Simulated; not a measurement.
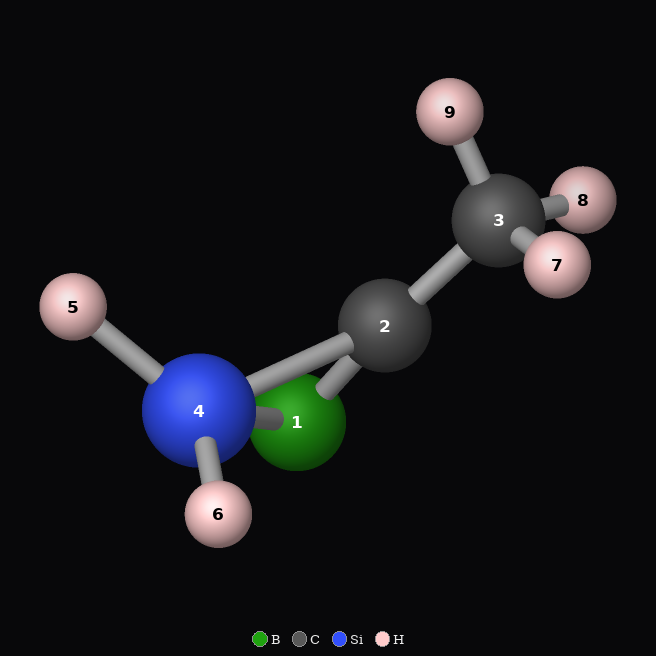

Numbered structure. Computed geometry: PBE0-D4/def2-TZVP optimisation. No frequency run is at hand to confirm it as a minimum.

Give the bond lengths.

```tsv
bond	length (Å)
B1–C2	1.355
B1–Si4	1.826
C2–C3	1.468
C2–Si4	2.030
C3–H7	1.094
C3–H8	1.094
C3–H9	1.094
Si4–H5	1.490
Si4–H6	1.490
```

Run time: the PBE0-D4/def2-TZVP run behind this (9 atoms in its input) took 43 s of wall time on 2 threads of Arm Neoverse V1. The host was shared, so the time is rough. The program was a development build.
